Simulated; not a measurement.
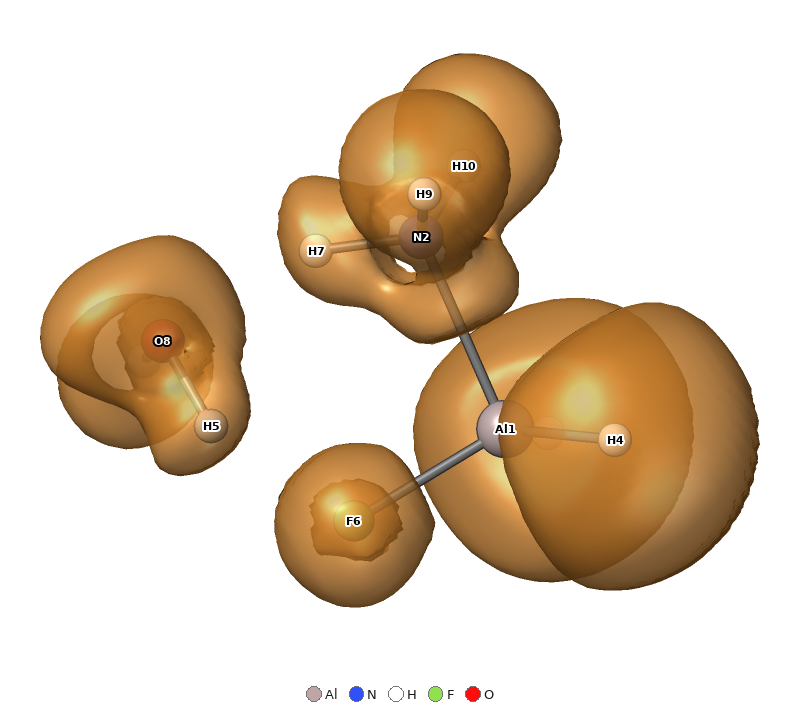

*AlFH$_{5}$N···H$_{2}$O. Isosurface of the ELF at 0.75 (orange), seen at a tilt. Only the valence region is drawn (cores and ρ < 0.01 e/Å³ removed).*

All numbers below come from an electronic-structure code, RKS PBE-D4/def2-SVP.

```xyz
11

Al   -1.0901   -0.5408   -0.8351
N     0.2884   -0.9413    0.6143
H    -0.2524   -0.8542   -2.1713
H    -2.4060   -1.3497   -0.4046
H     0.1961    1.7778    0.2165
F    -1.2135    1.1713   -0.5266
H     0.8168   -0.0270    0.7360
O     1.1063    1.6868    0.6123
H    -0.1020   -1.2043    1.5298
H     0.9633   -1.6715    0.3487
H     1.6930    1.9528   -0.1200
```

Where are the electrons localised?

At this value the surface marks out two regions around hydrogen nuclei, one region wrapped around F (its valence shell), one joined region spread over several atoms (H, N), in which their bonds and any lone pairs are merged and one joined region spread over several atoms (H, O), in which their bonds and any lone pairs are merged.

Values along some short contacts:
F6···H5 (1.70 Å): the ELF dips to about 0.15 between them: by its geometry a hydrogen bond between the two molecules, with no shared pair. Al–F (1.74 Å): the ELF peaks at about 0.90 in the valence shell of F, 0.6 Å from its nucleus, and is about 0.20 at the midpoint.

The PBE-D4/def2-SVP relaxation behind this (11 atoms in its input) took 23 s on 2 threads of AMD EPYC 7R43 (Zen 3), with a peak memory of 0.16 GiB. The command was `dft run input.yaml --threads 2 --pin off --max-ram 3072MiB --backend cpu --events-out ev --progress --plain --runs-dir out`. The host was shared, so the time is rough. The program was a development build.
